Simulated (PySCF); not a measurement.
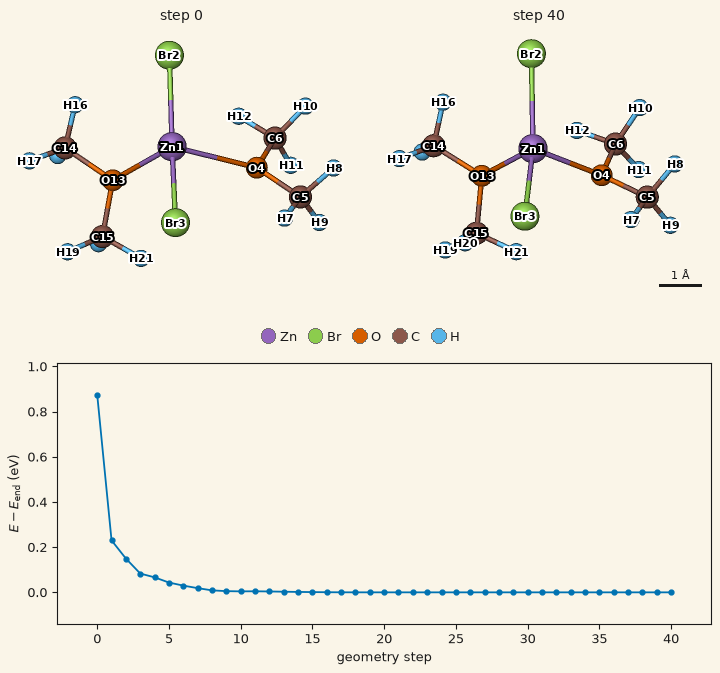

First and last geometry of a relaxation of C$_{4}$H$_{12}$Br$_{2}$O$_{2}$Zn, with the history of the run. Style: ball-and-stick. Shown at a tilt.

The start comes from GFN2-xTB. Its atoms were then displaced at random by about 0.03 Å.

Method: PBE0-D3(BJ)/def2-SVP geometry optimisation, gas phase (PySCF 2.14.0, density-fitted response routines). 

Q: Read the history and describe the run.

A: The relaxation stopped without meeting its thresholds, so the last structure isn't shown to be converged. The energy falls by 0.875 eV in 40 geometry steps. The largest move after the best rigid fit is that of an H atom, 0.59 Å. By element the largest moves are H 0.59 Å, Br 0.44 Å, C 0.43 Å, O 0.40 Å, Zn 0.14 Å. Some distances before and after: O–Zn 2.356 → 2.111 Å, O–Zn 2.315 → 2.116 Å, C–O 1.521 → 1.413 Å, C–H 1.038 → 1.103 Å. Among the angles between lasting bonds that change: Br–Zn–Br 162.1° → 139.8°, O–Zn–O 99.7° → 88.7°, Zn–O–C 129.6° → 118.5°.

Time and hardware: the PBE0-D3(BJ)/def2-SVP geometry optimisation behind this (21 atoms in its input) lasted 12 min of wall time on 2 threads of Intel Xeon 6975P-C, with a peak memory of 1.8 GiB. The host was shared with other jobs, which can slow a run.
